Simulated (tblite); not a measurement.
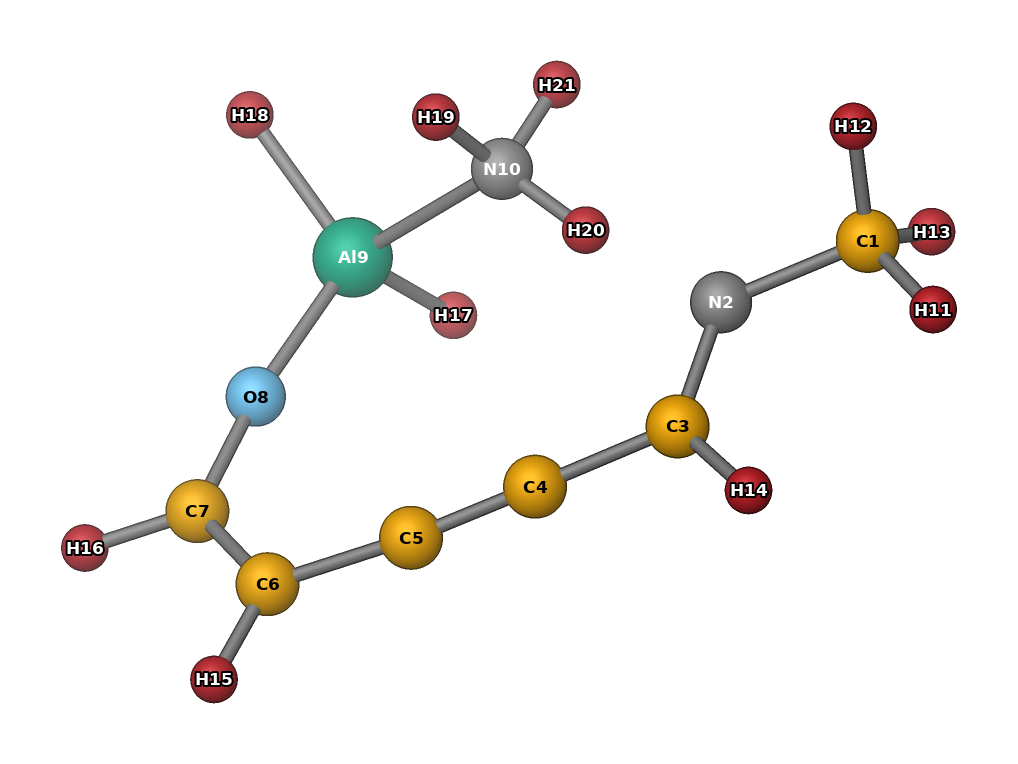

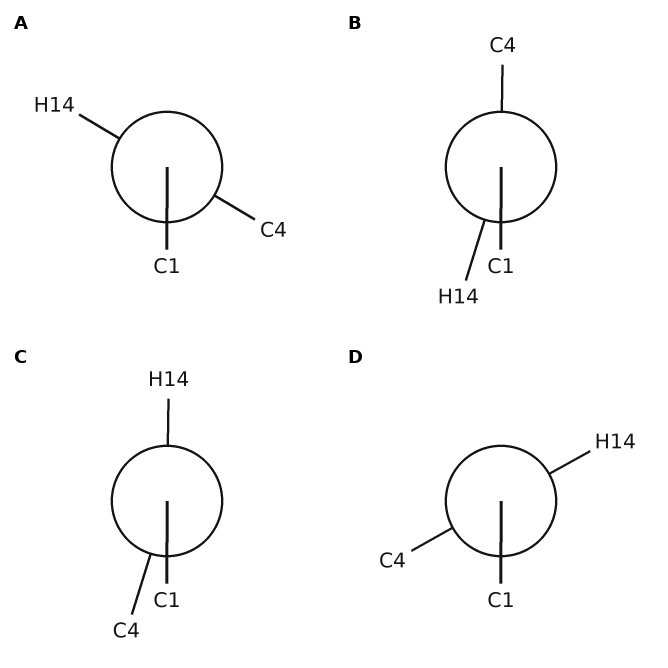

Depth is shown by fading: the farther an atom, the more it takes the colour of the background. Bonds that would overlap in a projection are set slightly apart. The geometry was computed by an optimisation with GFN2-xTB. A GFN2-xTB frequency run at this geometry shows a minimum.

**Which Newman projection shows the view along N2–C3, with N2 in front?**

B. The torsion angle C1–N2–C3–C4 is −179°, antiperiplanar (anti).

The GFN2-xTB harmonic vibrations run behind this (21 atoms in its input) needed 1.7 s of wall time on one thread of Arm Neoverse N1, with a peak memory of 0.18 GiB. The host was shared with other jobs, which can slow a run.
